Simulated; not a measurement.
## SiH2Cl2: molecular dynamics (part 1 of 3)

The run: molecular dynamics of SiH2Cl2. Method and program: RKS revPBE-D4/def2-SVP.

It belongs to a series of runs on one base structure; here: dynamics from the start.

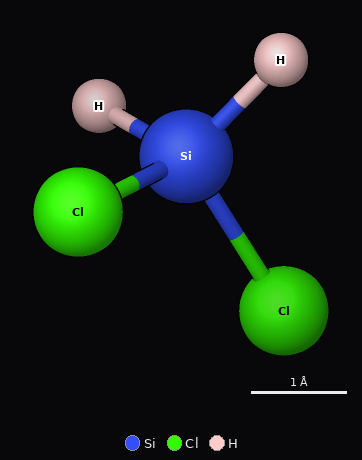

Figure 1. The starting structure (ball-and-stick view, seen at a tilt).

### Summary

```tsv
quantity	value
outcome	finished
mean temperature over the second half	314 K
trajectory	500 steps, 250 fs
ensemble	nvt_langevin
temperature in the input	300.0 K
time step	0.5 fs
potential energy (last step)	−32941.3921 eV
mean-field energy (last step)	−32941.0753 eV
largest force (length of the vector) (last step)	1.583 eV/Å
hardware	1 thread of Arm Neoverse V2, 24 GiB of memory available, shared host
wall time	10 min
peak memory	0.1 GiB
```

### Remarks

So short a trajectory is not equilibrated. The logged temperature at the start can lie below the typed one, since it is counted over all degrees of freedom.

### The input
```yaml
crystal:
  periodic: [false, false, false]
  atoms:
    - { symbol: Si, position_ang: [0.010362, 0.0, 0.007377] }
    - { symbol: Cl, position_ang: [-0.004991, 0.0, 2.082388] }
    - { symbol: Cl, position_ang: [1.961835, 0.0, -0.69814] }
    - { symbol: H, position_ang: [-0.667003, 1.24378, -0.471662] }
    - { symbol: H, position_ang: [-0.667003, -1.24378, -0.471662] }
basis:
  gaussian: { orbitals: def2-SVP }
hamiltonian:
  xc: revpbe
  dispersion: d4
md:
  timestep: 0.5
  n_steps: 500
  ensemble: nvt_langevin
  temperature: 300.0
  initial_velocities: maxwell_boltzmann
  seed: 605694
  friction: 0.02
```

Run as:
```bash
dft run input.yaml --threads 1 --pin off --max-ram 2048MiB --backend cpu --events-out ev --progress --plain --runs-dir out
```

### The program's output
```
Engine: dft, aarch64-unknown-linux-gnu
Functional definition: revPBE
  parameter kappa = 1.245
  parameter beta = 0.06672455060314922
  exchange = pbe_x(kappa = kappa, mu = beta*pi^2/3)
  correlation = pbe_c(beta = beta)
702 factors; their error is unknown
mean field evaluation 1: about -32940.8100 eV, gradient 1.3e1 eV
mean field evaluation 2: about -32941.1108 eV, gradient 8.8e0 eV
mean field evaluation 4: about -32941.3093 eV, gradient 5.4e-1 eV
mean field evaluation 8: about -32941.2563 eV, gradient 6.9e-3 eV
mean field -32941.25631202 eV, -1210.5688410811 hartree, gradient 4.3e-5 eV, S^2 0.000000; 0 other end points of the search recorded, 0 dependent functions left out
the calculation of the forces begins
reference -32941.25634369 eV, -1210.5688422453 hartree; 25, 25 occupied and 39, 39 virtual orbitals, 702 factors
md step     0: t =     0.00 fs  T =   240.0 K  F+E_penalty+E_count = -32941.58086128 eV  E_kin = 0.155112 eV  (24 SCF iters)
these checks for a lower state are left out or cut short: starts, cluster_reference, orbital_swaps, neighbouring_geometries, increment
702 factors; their error is unknown
mean field evaluation 16: about -32941.3066 eV, gradient 8.5e-4 eV
mean field -32941.25290460 eV, -1210.5687158610 hartree, gradient 2.3e-5 eV, S^2 0.000000; 0 other end points of the search recorded, 0 dependent functions left out
the calculation of the forces begins
reference -32941.25293631 eV, -1210.5687170260 hartree; 25, 25 occupied and 39, 39 virtual orbitals, 702 factors
md step     1: t =     0.50 fs  T =   248.1 K  F+E_penalty+E_count = -32941.57750108 eV  E_kin = 0.160377 eV  (25 SCF iters, 3 dispersion substeps)
[... from here on the SCF iterations and repeated set-up lines of each step are left out, up to the last step ...]
md step     2: t =     1.00 fs  T =   234.7 K  F+E_penalty+E_count = -32941.56726587 eV  E_kin = 0.151684 eV  (25 SCF iters, 3 dispersion substeps)
md step     3: t =     1.50 fs  T =   218.7 K  F+E_penalty+E_count = -32941.55125458 eV  E_kin = 0.141326 eV  (25 SCF iters, 3 dispersion substeps)
md step     4: t =     2.00 fs  T =   177.9 K  F+E_penalty+E_count = -32941.53271816 eV  E_kin = 0.115001 eV  (26 SCF iters, 3 dispersion substeps)
md step     5: t =     2.50 fs  T =   151.2 K  F+E_penalty+E_count = -32941.51479943 eV  E_kin = 0.097723 eV  (26 SCF iters, 3 dispersion substeps)
md step     6: t =     3.00 fs  T =   122.7 K  F+E_penalty+E_count = -32941.49884237 eV  E_kin = 0.079326 eV  (26 SCF iters, 3 dispersion substeps)
md step     7: t =     3.50 fs  T =   110.8 K  F+E_penalty+E_count = -32941.48657860 eV  E_kin = 0.071584 eV  (27 SCF iters, 3 dispersion substeps)
md step     8: t =     4.00 fs  T =   112.8 K  F+E_penalty+E_count = -32941.48064162 eV  E_kin = 0.072876 eV  (21 SCF iters, 3 dispersion substeps)
md step     9: t =     4.50 fs  T =   127.1 K  F+E_penalty+E_count = -32941.48014760 eV  E_kin = 0.082161 eV  (18 SCF iters, 3 dispersion substeps)
md step    10: t =     5.00 fs  T =   134.8 K  F+E_penalty+E_count = -32941.48367290 eV  E_kin = 0.087145 eV  (21 SCF iters, 3 dispersion substeps)
md step    11: t =     5.50 fs  T =   121.6 K  F+E_penalty+E_count = -32941.49281669 eV  E_kin = 0.078580 eV  (27 SCF iters, 3 dispersion substeps)
md step    12: t =     6.00 fs  T =   126.0 K  F+E_penalty+E_count = -32941.50518989 eV  E_kin = 0.081420 eV  (26 SCF iters, 3 dispersion substeps)
md step    13: t =     6.50 fs  T =   141.5 K  F+E_penalty+E_count = -32941.51824159 eV  E_kin = 0.091445 eV  (25 SCF iters, 3 dispersion substeps)
md step    14: t =     7.00 fs  T =   147.7 K  F+E_penalty+E_count = -32941.53175920 eV  E_kin = 0.095433 eV  (26 SCF iters, 3 dispersion substeps)
md step    15: t =     7.50 fs  T =   162.4 K  F+E_penalty+E_count = -32941.54458996 eV  E_kin = 0.104980 eV  (26 SCF iters, 3 dispersion substeps)
md step    16: t =     8.00 fs  T =   199.1 K  F+E_penalty+E_count = -32941.55523753 eV  E_kin = 0.128700 eV  (26 SCF iters, 3 dispersion substeps)
md step    17: t =     8.50 fs  T =   233.7 K  F+E_penalty+E_count = -32941.56135341 eV  E_kin = 0.151021 eV  (26 SCF iters, 3 dispersion substeps)
md step    18: t =     9.00 fs  T =   218.6 K  F+E_penalty+E_count = -32941.56065759 eV  E_kin = 0.141278 eV  (25 SCF iters, 3 dispersion substeps)
md step    19: t =     9.50 fs  T =   207.6 K  F+E_penalty+E_count = -32941.55305706 eV  E_kin = 0.134141 eV  (24 SCF iters, 3 dispersion substeps)
md step    20: t =    10.00 fs  T =   212.1 K  F+E_penalty+E_count = -32941.53901524 eV  E_kin = 0.137107 eV  (25 SCF iters, 3 dispersion substeps)
md step    21: t =    10.50 fs  T =   220.2 K  F+E_penalty+E_count = -32941.52013662 eV  E_kin = 0.142314 eV  (26 SCF iters, 3 dispersion substeps)
md step    22: t =    11.00 fs  T =   173.3 K  F+E_penalty+E_count = -32941.49973960 eV  E_kin = 0.111993 eV  (25 SCF iters, 3 dispersion substeps)
md step    23: t =    11.50 fs  T =   124.6 K  F+E_penalty+E_count = -32941.48260379 eV  E_kin = 0.080530 eV  (25 SCF iters, 3 dispersion substeps)
md step    24: t =    12.00 fs  T =   103.8 K  F+E_penalty+E_count = -32941.47137200 eV  E_kin = 0.067097 eV  (27 SCF iters, 3 dispersion substeps)
md step    25: t =    12.50 fs  T =    96.5 K  F+E_penalty+E_count = -32941.46708495 eV  E_kin = 0.062393 eV  (20 SCF iters, 3 dispersion substeps)
md step    26: t =    13.00 fs  T =    94.1 K  F+E_penalty+E_count = -32941.47037746 eV  E_kin = 0.060841 eV  (26 SCF iters, 3 dispersion substeps)
md step    27: t =    13.50 fs  T =    98.8 K  F+E_penalty+E_count = -32941.47798597 eV  E_kin = 0.063853 eV  (26 SCF iters, 3 dispersion substeps)
md step    28: t =    14.00 fs  T =   123.3 K  F+E_penalty+E_count = -32941.48757349 eV  E_kin = 0.079701 eV  (26 SCF iters, 3 dispersion substeps)
md step    29: t =    14.50 fs  T =   125.9 K  F+E_penalty+E_count = -32941.49767981 eV  E_kin = 0.081374 eV  (25 SCF iters, 3 dispersion substeps)
md step    30: t =    15.00 fs  T =   125.2 K  F+E_penalty+E_count = -32941.50672700 eV  E_kin = 0.080900 eV  (25 SCF iters, 3 dispersion substeps)
md step    31: t =    15.50 fs  T =   110.4 K  F+E_penalty+E_count = -32941.51329617 eV  E_kin = 0.071361 eV  (26 SCF iters, 3 dispersion substeps)
md step    32: t =    16.00 fs  T =    96.2 K  F+E_penalty+E_count = -32941.51649484 eV  E_kin = 0.062178 eV  (26 SCF iters, 3 dispersion substeps)
md step    33: t =    16.50 fs  T =    94.8 K  F+E_penalty+E_count = -32941.51668860 eV  E_kin = 0.061240 eV  (26 SCF iters, 3 dispersion substeps)
md step    34: t =    17.00 fs  T =    95.0 K  F+E_penalty+E_count = -32941.51474018 eV  E_kin = 0.061399 eV  (26 SCF iters, 3 dispersion substeps)
md step    35: t =    17.50 fs  T =    96.9 K  F+E_penalty+E_count = -32941.51155751 eV  E_kin = 0.062608 eV  (26 SCF iters, 3 dispersion substeps)
md step    36: t =    18.00 fs  T =   100.6 K  F+E_penalty+E_count = -32941.50722488 eV  E_kin = 0.065002 eV  (26 SCF iters, 3 dispersion substeps)
md step    37: t =    18.50 fs  T =   110.1 K  F+E_penalty+E_count = -32941.50167456 eV  E_kin = 0.071136 eV  (25 SCF iters, 3 dispersion substeps)
md step    38: t =    19.00 fs  T =   116.3 K  F+E_penalty+E_count = -32941.49586162 eV  E_kin = 0.075175 eV  (24 SCF iters, 3 dispersion substeps)
md step    39: t =    19.50 fs  T =   109.3 K  F+E_penalty+E_count = -32941.49095022 eV  E_kin = 0.070661 eV  (26 SCF iters, 3 dispersion substeps)
md step    40: t =    20.00 fs  T =   133.8 K  F+E_penalty+E_count = -32941.48809408 eV  E_kin = 0.086450 eV  (27 SCF iters, 3 dispersion substeps)
md step    41: t =    20.50 fs  T =   134.1 K  F+E_penalty+E_count = -32941.48790243 eV  E_kin = 0.086687 eV  (27 SCF iters, 3 dispersion substeps)
md step    42: t =    21.00 fs  T =   160.9 K  F+E_penalty+E_count = -32941.49094486 eV  E_kin = 0.104010 eV  (27 SCF iters, 3 dispersion substeps)
md step    43: t =    21.50 fs  T =   147.9 K  F+E_penalty+E_count = -32941.49647763 eV  E_kin = 0.095599 eV  (27 SCF iters, 3 dispersion substeps)
md step    44: t =    22.00 fs  T =   164.8 K  F+E_penalty+E_count = -32941.50214291 eV  E_kin = 0.106502 eV  (26 SCF iters, 3 dispersion substeps)
md step    45: t =    22.50 fs  T =   171.0 K  F+E_penalty+E_count = -32941.50722811 eV  E_kin = 0.110522 eV  (27 SCF iters, 3 dispersion substeps)
md step    46: t =    23.00 fs  T =   202.2 K  F+E_penalty+E_count = -32941.51228169 eV  E_kin = 0.130698 eV  (26 SCF iters, 3 dispersion substeps)
md step    47: t =    23.50 fs  T =   197.7 K  F+E_penalty+E_count = -32941.51665696 eV  E_kin = 0.127803 eV  (26 SCF iters, 3 dispersion substeps)
md step    48: t =    24.00 fs  T =   203.7 K  F+E_penalty+E_count = -32941.51867003 eV  E_kin = 0.131627 eV  (26 SCF iters, 3 dispersion substeps)
md step    49: t =    24.50 fs  T =   175.5 K  F+E_penalty+E_count = -32941.51815262 eV  E_kin = 0.113396 eV  (25 SCF iters, 3 dispersion substeps)
md step    50: t =    25.00 fs  T =   180.8 K  F+E_penalty+E_count = -32941.51563086 eV  E_kin = 0.116828 eV  (26 SCF iters, 3 dispersion substeps)
md step    51: t =    25.50 fs  T =   170.1 K  F+E_penalty+E_count = -32941.51113350 eV  E_kin = 0.109943 eV  (26 SCF iters, 3 dispersion substeps)
md step    52: t =    26.00 fs  T =   144.4 K  F+E_penalty+E_count = -32941.50702148 eV  E_kin = 0.093353 eV  (26 SCF iters, 3 dispersion substeps)
md step    53: t =    26.50 fs  T =   152.4 K  F+E_penalty+E_count = -32941.50472174 eV  E_kin = 0.098504 eV  (27 SCF iters, 3 dispersion substeps)
md step    54: t =    27.00 fs  T =   150.3 K  F+E_penalty+E_count = -32941.50423732 eV  E_kin = 0.097170 eV  (27 SCF iters, 3 dispersion substeps)
md step    55: t =    27.50 fs  T =   176.6 K  F+E_penalty+E_count = -32941.50521471 eV  E_kin = 0.114116 eV  (26 SCF iters, 3 dispersion substeps)
md step    56: t =    28.00 fs  T =   190.6 K  F+E_penalty+E_count = -32941.50758984 eV  E_kin = 0.123167 eV  (26 SCF iters, 3 dispersion substeps)
md step    57: t =    28.50 fs  T =   194.0 K  F+E_penalty+E_count = -32941.51176491 eV  E_kin = 0.125380 eV  (23 SCF iters, 3 dispersion substeps)
md step    58: t =    29.00 fs  T =   213.1 K  F+E_penalty+E_count = -32941.51697427 eV  E_kin = 0.137730 eV  (25 SCF iters, 3 dispersion substeps)
md step    59: t =    29.50 fs  T =   239.0 K  F+E_penalty+E_count = -32941.52190432 eV  E_kin = 0.154497 eV  (25 SCF iters, 3 dispersion substeps)
md step    60: t =    30.00 fs  T =   258.4 K  F+E_penalty+E_count = -32941.52657072 eV  E_kin = 0.166982 eV  (26 SCF iters, 3 dispersion substeps)
md step    61: t =    30.50 fs  T =   281.4 K  F+E_penalty+E_count = -32941.53107668 eV  E_kin = 0.181898 eV  (25 SCF iters, 3 dispersion substeps)
md step    62: t =    31.00 fs  T =   318.8 K  F+E_penalty+E_count = -32941.53527984 eV  E_kin = 0.206042 eV  (26 SCF iters, 3 dispersion substeps)
md step    63: t =    31.50 fs  T =   305.4 K  F+E_penalty+E_count = -32941.53818228 eV  E_kin = 0.197377 eV  (26 SCF iters, 3 dispersion substeps)
md step    64: t =    32.00 fs  T =   271.9 K  F+E_penalty+E_count = -32941.53865918 eV  E_kin = 0.175730 eV  (26 SCF iters, 3 dispersion substeps)
md step    65: t =    32.50 fs  T =   274.5 K  F+E_penalty+E_count = -32941.53639632 eV  E_kin = 0.177431 eV  (25 SCF iters, 3 dispersion substeps)
md step    66: t =    33.00 fs  T =   280.9 K  F+E_penalty+E_count = -32941.53242049 eV  E_kin = 0.181541 eV  (25 SCF iters, 3 dispersion substeps)
md step    67: t =    33.50 fs  T =   257.7 K  F+E_penalty+E_count = -32941.52769253 eV  E_kin = 0.166542 eV  (26 SCF iters, 3 dispersion substeps)
md step    68: t =    34.00 fs  T =   216.4 K  F+E_penalty+E_count = -32941.52325083 eV  E_kin = 0.139831 eV  (25 SCF iters, 3 dispersion substeps)
md step    69: t =    34.50 fs  T =   194.3 K  F+E_penalty+E_count = -32941.52146741 eV  E_kin = 0.125579 eV  (25 SCF iters, 3 dispersion substeps)
md step    70: t =    35.00 fs  T =   209.6 K  F+E_penalty+E_count = -32941.52196482 eV  E_kin = 0.135452 eV  (25 SCF iters, 3 dispersion substeps)
md step    71: t =    35.50 fs  T =   218.1 K  F+E_penalty+E_count = -32941.52424085 eV  E_kin = 0.140980 eV  (25 SCF iters, 3 dispersion substeps)
md step    72: t =    36.00 fs  T =   276.0 K  F+E_penalty+E_count = -32941.52873218 eV  E_kin = 0.178407 eV  (26 SCF iters, 3 dispersion substeps)
md step    73: t =    36.50 fs  T =   326.7 K  F+E_penalty+E_count = -32941.53541822 eV  E_kin = 0.211173 eV  (25 SCF iters, 3 dispersion substeps)
md step    74: t =    37.00 fs  T =   343.5 K  F+E_penalty+E_count = -32941.54222766 eV  E_kin = 0.222001 eV  (25 SCF iters, 3 dispersion substeps)
md step    75: t =    37.50 fs  T =   331.5 K  F+E_penalty+E_count = -32941.54636174 eV  E_kin = 0.214233 eV  (25 SCF iters, 3 dispersion substeps)
md step    76: t =    38.00 fs  T =   352.6 K  F+E_penalty+E_count = -32941.54657371 eV  E_kin = 0.227858 eV  (23 SCF iters, 3 dispersion substeps)
md step    77: t =    38.50 fs  T =   348.8 K  F+E_penalty+E_count = -32941.54237239 eV  E_kin = 0.225403 eV  (26 SCF iters, 3 dispersion substeps)
md step    78: t =    39.00 fs  T =   300.4 K  F+E_penalty+E_count = -32941.53417376 eV  E_kin = 0.194126 eV  (26 SCF iters, 3 dispersion substeps)
md step    79: t =    39.50 fs  T =   293.0 K  F+E_penalty+E_count = -32941.52323957 eV  E_kin = 0.189382 eV  (26 SCF iters, 3 dispersion substeps)
md step    80: t =    40.00 fs  T =   316.8 K  F+E_penalty+E_count = -32941.50974535 eV  E_kin = 0.204741 eV  (26 SCF iters, 3 dispersion substeps)
md step    81: t =    40.50 fs  T =   294.5 K  F+E_penalty+E_count = -32941.49535378 eV  E_kin = 0.190346 eV  (25 SCF iters, 3 dispersion substeps)
md step    82: t =    41.00 fs  T =   277.6 K  F+E_penalty+E_count = -32941.48358720 eV  E_kin = 0.179388 eV  (25 SCF iters, 3 dispersion substeps)
md step    83: t =    41.50 fs  T =   230.5 K  F+E_penalty+E_count = -32941.47709426 eV  E_kin = 0.148981 eV  (26 SCF iters, 3 dispersion substeps)
md step    84: t =    42.00 fs  T =   247.9 K  F+E_penalty+E_count = -32941.47570212 eV  E_kin = 0.160240 eV  (27 SCF iters, 3 dispersion substeps)
md step    85: t =    42.50 fs  T =   271.8 K  F+E_penalty+E_count = -32941.47867182 eV  E_kin = 0.175633 eV  (26 SCF iters, 3 dispersion substeps)
md step    86: t =    43.00 fs  T =   267.3 K  F+E_penalty+E_count = -32941.48697961 eV  E_kin = 0.172754 eV  (26 SCF iters, 3 dispersion substeps)
md step    87: t =    43.50 fs  T =   261.0 K  F+E_penalty+E_count = -32941.49872389 eV  E_kin = 0.168671 eV  (25 SCF iters, 3 dispersion substeps)
md step    88: t =    44.00 fs  T =   304.8 K  F+E_penalty+E_count = -32941.50922601 eV  E_kin = 0.197000 eV  (25 SCF iters, 3 dispersion substeps)
md step    89: t =    44.50 fs  T =   314.2 K  F+E_penalty+E_count = -32941.51622188 eV  E_kin = 0.203037 eV  (25 SCF iters, 3 dispersion substeps)
md step    90: t =    45.00 fs  T =   340.7 K  F+E_penalty+E_count = -32941.52008908 eV  E_kin = 0.220214 eV  (25 SCF iters, 3 dispersion substeps)
md step    91: t =    45.50 fs  T =   367.9 K  F+E_penalty+E_count = -32941.52029261 eV  E_kin = 0.237793 eV  (26 SCF iters, 3 dispersion substeps)
md step    92: t =    46.00 fs  T =   337.2 K  F+E_penalty+E_count = -32941.51656018 eV  E_kin = 0.217904 eV  (26 SCF iters, 3 dispersion substeps)
md step    93: t =    46.50 fs  T =   340.6 K  F+E_penalty+E_count = -32941.51094340 eV  E_kin = 0.220146 eV  (26 SCF iters, 3 dispersion substeps)
md step    94: t =    47.00 fs  T =   310.0 K  F+E_penalty+E_count = -32941.50417868 eV  E_kin = 0.200369 eV  (23 SCF iters, 3 dispersion substeps)
md step    95: t =    47.50 fs  T =   299.4 K  F+E_penalty+E_count = -32941.49671008 eV  E_kin = 0.193471 eV  (26 SCF iters, 3 dispersion substeps)
md step    96: t =    48.00 fs  T =   278.6 K  F+E_penalty+E_count = -32941.48883660 eV  E_kin = 0.180091 eV  (26 SCF iters, 3 dispersion substeps)
md step    97: t =    48.50 fs  T =   239.7 K  F+E_penalty+E_count = -32941.48252509 eV  E_kin = 0.154939 eV  (25 SCF iters, 3 dispersion substeps)
md step    98: t =    49.00 fs  T =   216.4 K  F+E_penalty+E_count = -32941.47863111 eV  E_kin = 0.139858 eV  (27 SCF iters, 3 dispersion substeps)
md step    99: t =    49.50 fs  T =   205.9 K  F+E_penalty+E_count = -32941.47523324 eV  E_kin = 0.133059 eV  (27 SCF iters, 3 dispersion substeps)
md step   100: t =    50.00 fs  T =   204.7 K  F+E_penalty+E_count = -32941.47449910 eV  E_kin = 0.132285 eV  (27 SCF iters, 3 dispersion substeps)
md step   101: t =    50.50 fs  T =   190.9 K  F+E_penalty+E_count = -32941.47675787 eV  E_kin = 0.123373 eV  (26 SCF iters, 3 dispersion substeps)
md step   102: t =    51.00 fs  T =   199.9 K  F+E_penalty+E_count = -32941.48033474 eV  E_kin = 0.129196 eV  (25 SCF iters, 3 dispersion substeps)
md step   103: t =    51.50 fs  T =   214.6 K  F+E_penalty+E_count = -32941.48494009 eV  E_kin = 0.138700 eV  (26 SCF iters, 3 dispersion substeps)
md step   104: t =    52.00 fs  T =   239.5 K  F+E_penalty+E_count = -32941.49021495 eV  E_kin = 0.154809 eV  (25 SCF iters, 3 dispersion substeps)
md step   105: t =    52.50 fs  T =   243.3 K  F+E_penalty+E_count = -32941.49507866 eV  E_kin = 0.157226 eV  (26 SCF iters, 3 dispersion substeps)
md step   106: t =    53.00 fs  T =   228.1 K  F+E_penalty+E_count = -32941.49944361 eV  E_kin = 0.147410 eV  (26 SCF iters, 3 dispersion substeps)
md step   107: t =    53.50 fs  T =   209.0 K  F+E_penalty+E_count = -32941.50315942 eV  E_kin = 0.135103 eV  (26 SCF iters, 3 dispersion substeps)
md step   108: t =    54.00 fs  T =   194.5 K  F+E_penalty+E_count = -32941.50600509 eV  E_kin = 0.125725 eV  (26 SCF iters, 3 dispersion substeps)
md step   109: t =    54.50 fs  T =   202.0 K  F+E_penalty+E_count = -32941.50719945 eV  E_kin = 0.130557 eV  (26 SCF iters, 3 dispersion substeps)
md step   110: t =    55.00 fs  T =   227.5 K  F+E_penalty+E_count = -32941.50517250 eV  E_kin = 0.147013 eV  (26 SCF iters, 3 dispersion substeps)
md step   111: t =    55.50 fs  T =   229.7 K  F+E_penalty+E_count = -32941.49884641 eV  E_kin = 0.148440 eV  (26 SCF iters, 3 dispersion substeps)
md step   112: t =    56.00 fs  T =   213.5 K  F+E_penalty+E_count = -32941.48943131 eV  E_kin = 0.138005 eV  (24 SCF iters, 3 dispersion substeps)
md step   113: t =    56.50 fs  T =   182.2 K  F+E_penalty+E_count = -32941.48098409 eV  E_kin = 0.117774 eV  (26 SCF iters, 3 dispersion substeps)
md step   114: t =    57.00 fs  T =   189.6 K  F+E_penalty+E_count = -32941.47516130 eV  E_kin = 0.122548 eV  (26 SCF iters, 3 dispersion substeps)
md step   115: t =    57.50 fs  T =   191.4 K  F+E_penalty+E_count = -32941.47321800 eV  E_kin = 0.123726 eV  (25 SCF iters, 3 dispersion substeps)
md step   116: t =    58.00 fs  T =   189.2 K  F+E_penalty+E_count = -32941.47662852 eV  E_kin = 0.122275 eV  (27 SCF iters, 3 dispersion substeps)
md step   117: t =    58.50 fs  T =   180.1 K  F+E_penalty+E_count = -32941.48497745 eV  E_kin = 0.116404 eV  (27 SCF iters, 3 dispersion substeps)
```
